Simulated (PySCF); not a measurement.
# doublet C2H5Cl+ at 5 levels

We compute a comparison of 5 runs (UHF/STO-3G, UHF/3-21G, UB3LYP/6-31G*, UB2PLYP/6-311+G**, USCS-MP2/6-311+G**) of doublet C2H5Cl+. Input form: a Python script.

The results are computed with PySCF 2.14.0.

1 further run of the same task is left out (set aside as unsound or not needed).

## 1. The system as given

C2H5Cl+ has 8 atoms, charge +1, and is taken as a doublet. SMILES of the parent species: `CCCl`. The shape is that of a PBE0-D4/def2-TZVP optimisation. That shape belongs to the parent species and isn't relaxed for this state.

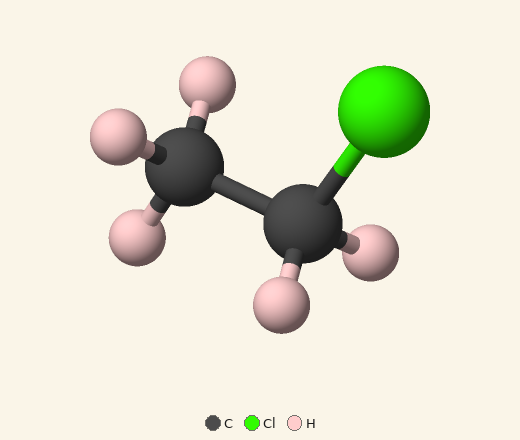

Viewed from a chosen angle; carbon dark grey, chlorine green, hydrogen pink.

## 2. The energy at UHF/STO-3G (run 1)

Input file input.py:

```python
from pyscf import gto

system = gto.Mole()
system.atom = '''
C     -0.443010     0.585800    -0.310980
C      0.277050    -0.619150     0.237130
Cl     1.866810    -0.174460     0.923480
H     -1.409310     0.279580    -0.722170
H      0.135050     1.058950    -1.106120
H     -0.620590     1.325030     0.471490
H      0.475020    -1.361020    -0.535740
H     -0.281020    -1.094720     1.042920
'''
system.verbose = 3
system.max_memory = 1860
system.spin = 1
system.basis = 'sto-3g'
system.charge = 1
system.build()

mf = system.UHF()
mf.conv_tol = 1e-10
mf.kernel()
if not mf.converged:
    mf = mf.newton().run(mf.mo_coeff, mf.mo_occ)

energy = mf.e_tot
print('Final energy', energy)
```

Launch:

```
$ OMP_NUM_THREADS=1 python input.py
```

Output:

```text
converged SCF energy = -531.96295604943  <S^2> = 0.75273568  2S+1 = 2.0027338
Final energy -531.96295604943
```

Wall time 0.7 s (1 thread of Arm Neoverse V2, shared host); peak memory 0.12 GiB.

## 3. The energy at UHF/3-21G (run 2)

Input file run.py:

```python
from pyscf import gto, scf

system = gto.Mole()
system.atom = [
    ('C', (-0.443010, 0.585800, -0.310980)),
    ('C', (0.277050, -0.619150, 0.237130)),
    ('Cl', (1.866810, -0.174460, 0.923480)),
    ('H', (-1.409310, 0.279580, -0.722170)),
    ('H', (0.135050, 1.058950, -1.106120)),
    ('H', (-0.620590, 1.325030, 0.471490)),
    ('H', (0.475020, -1.361020, -0.535740)),
    ('H', (-0.281020, -1.094720, 1.042920)),
]
system.max_memory = 1860
system.basis = '3-21g'
system.verbose = 3
system.spin = 1
system.charge = 1
system.build()

mf = scf.UHF(system)
mf.conv_tol = 1e-10
mf.kernel()
if not mf.converged:
    mf = mf.newton().run(mf.mo_coeff, mf.mo_occ)

energy = mf.e_tot
print(f'total energy: {energy:.8f} hartree')
```

Launch:

```
$ OMP_NUM_THREADS=1 python run.py
```

Output:

```text
converged SCF energy = -535.129579234996  <S^2> = 0.75391879  2S+1 = 2.003915
total energy: -535.12957923 hartree
```

It took 0.62 s on 1 thread of Arm Neoverse V2, shared host; peak memory 0.1 GiB.

Run 3 isn't shown in full; the table further down has it.

## 4. The energy at UB2PLYP/6-311+G(d,p) (run 4)

Input file mol.xyz:

```xyz
8

C     -0.443010     0.585800    -0.310980
C      0.277050    -0.619150     0.237130
Cl     1.866810    -0.174460     0.923480
H     -1.409310     0.279580    -0.722170
H      0.135050     1.058950    -1.106120
H     -0.620590     1.325030     0.471490
H      0.475020    -1.361020    -0.535740
H     -0.281020    -1.094720     1.042920
```

Input file input.py:

```python
from pyscf import gto, dft, mp

system = gto.M(
    atom='mol.xyz',
    charge=1,
    max_memory=1860,
    verbose=3,
    spin=1,
    basis='6-311+g**',
)

mf = dft.UKS(system, xc='0.53*HF + 0.47*B88, 0.73*LYP')
mf.conv_tol = 1e-10
mf.grids.level = 5
mf.kernel()
if not mf.converged:
    mf = mf.newton().run(mf.mo_coeff, mf.mo_occ)

pt = mp.MP2(mf, frozen=7).run()
energy = mf.e_tot + 0.27 * pt.e_corr
print('PT2 part  %.8f' % (0.27 * pt.e_corr))
print('E(%s) = %.9f' % ('B2PLYP', energy))
```

Launch:

```
$ OMP_NUM_THREADS=1 python input.py
```

Output:

```text
WARN: HOMO -0.348236303230664 >= LUMO -0.34823630323066

converged SCF energy = -538.67480342993  <S^2> = 0.75495986  2S+1 = 2.0049537
E(UMP2) = -539.193448305893  E_corr = -0.518644875963233
E(SCS-UMP2) = -539.191742955694  E_corr = -0.516939525764393
PT2 part  -0.14003412
E(B2PLYP) = -538.814837546
```

Wall time 40 s (1 thread of Arm Neoverse V2, shared host); peak memory 0.55 GiB.

## 5. A single-point energy at USCS-MP2/6-311+G(d,p) (run 5)

Input file job.py:

```python
from pyscf import gto, mp

mol = gto.M(
    atom=[
    ('C', (-0.443010, 0.585800, -0.310980)),
    ('C', (0.277050, -0.619150, 0.237130)),
    ('Cl', (1.866810, -0.174460, 0.923480)),
    ('H', (-1.409310, 0.279580, -0.722170)),
    ('H', (0.135050, 1.058950, -1.106120)),
    ('H', (-0.620590, 1.325030, 0.471490)),
    ('H', (0.475020, -1.361020, -0.535740)),
    ('H', (-0.281020, -1.094720, 1.042920)),
],
    spin=1,
    max_memory=1860,
    charge=1,
    verbose=3,
    basis='6-311+g**',
)

mf = mol.UHF()
mf.conv_tol = 1e-10
mf.kernel()
if not mf.converged:
    mf = mf.newton().run(mf.mo_coeff, mf.mo_occ)

pt = mp.MP2(mf, frozen=7).run()
e_tot = mf.e_tot + 1.2 * pt.e_corr_os + pt.e_corr_ss / 3
print('E = %.10f Eh' % e_tot)
```

Launch:

```
$ OMP_NUM_THREADS=1 python job.py
```

Output:

```text
converged SCF energy = -537.80785489101  <S^2> = 0.75852339  2S+1 = 2.0085053
E(UMP2) = -538.225422301162  E_corr = -0.417567410152584
E(SCS-UMP2) = -538.226268169145  E_corr = -0.418413278135274
E = -538.2262681691 Eh
```

Run time: 4.8 s. Hardware: 1 thread of Arm Neoverse V2, shared host; peak memory 0.28 GiB.

## 6. The series

| run | level | integration grid | frozen core orbitals | energy (Eh) | HOMO energy (eV) | LUMO energy (eV) | ⟨S²⟩ | wall time |
| --- | --- | --- | --- | --- | --- | --- | --- | --- |
| 1 | UHF/STO-3G | – | – | -531.962956 | -19.45 | -8.41 | 0.753 | 0.7 s |
| 2 | UHF/3-21G | – | – | -535.129579 | -19.75 | -8.95 | 0.754 | 0.62 s |
| 3 | UB3LYP/6-31G* (spherical functions) | 5 | – | -539.020247 | -15.75 | -13.78 | 0.752 | 17 s |
| 4 | UB2PLYP/6-311+G** | 5 | 7 | -538.814838 | -17.46 | -11.93 | 0.755 | 40 s |
| 5 | USCS-MP2/6-311+G** | – | 7 | -538.226268 | -19.64 | -8.63 | 0.759 | 4.8 s |

## 7. Results

| quantity | value |
| --- | --- |
| run 5: total energy | -538.22627 Eh |
| run 5: HOMO energy (Hartree–Fock orbitals) (highest over α and β) | -19.64 eV |
| run 5: LUMO energy (Hartree–Fock orbitals) (lowest over α and β) | -8.63 eV |
| run 5: correlation energy (7 core orbitals frozen) | -418.4 mEh |
| run 5: ⟨S²⟩ of the reference determinant | 0.759 |

Totals of different functionals can't be ranked against each other. In run 1 the basis is minimal, so the values are rough. All runs together took 64 s, the longest 40 s.
